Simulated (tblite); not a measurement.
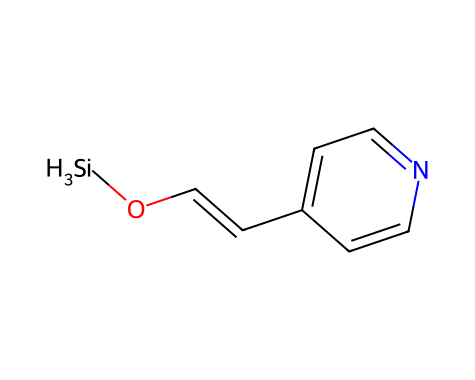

Source: calculation with tblite.

A structural formula.

### Write the SMILES.

[SiH3]O/C=C/c1ccncc1

### Give the formula, hydrogens included.

C7H9NOSi.

### An optimisation with GFN2-xTB gave a structure of which point group?

C1. Other conformers may differ.

Run time: the GFN2-xTB harmonic vibrations run behind this (19 atoms in its input) took 0.85 s on one thread of Arm Neoverse V1, with a peak memory of 0.18 GiB. The host was shared with other jobs.
